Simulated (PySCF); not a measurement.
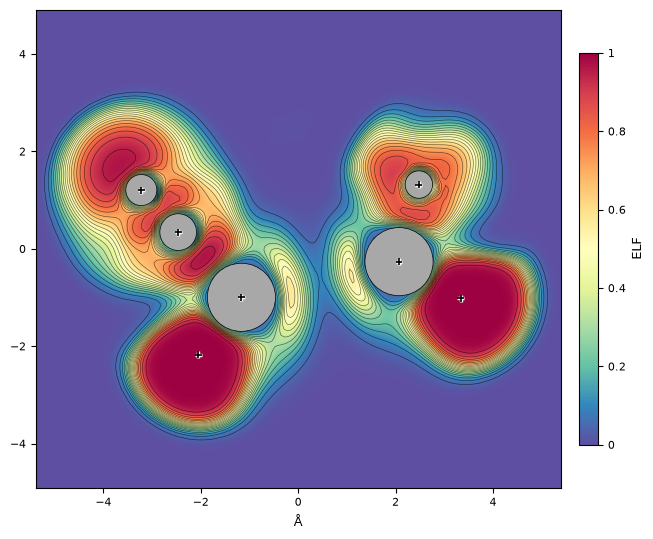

The electron localisation function on a plane through atoms (crosses mark nuclei in the plane; grey discs cover the cores).

These are results of PBE0/pcSseg-1, SCF density, gas phase, non-relativistic (PySCF), not measurements.

Candidates:
A. C3H11NOSi4
B. C3H13FSSi3

> Which system is this?

Candidate A: C3H11NOSi4 on the plane of atoms C5, Si4 and H16, which holds Si, C, N, O and H. C–N (1.15 Å): the ELF peaks at about 0.85 between the atoms; a short, multiple covalent bond. Si–O (1.64 Å): the ELF peaks at about 0.85 between the atoms: a shared but strongly polarised pair.

Of two timed runs behind this (PBE0/pcSseg-1 NMR shielding; inputs of 20 to 21 atoms), the shorter needed 59 s of wall time and the longer 66 s, on one thread of Arm Neoverse V2. The hosts were shared with other jobs.
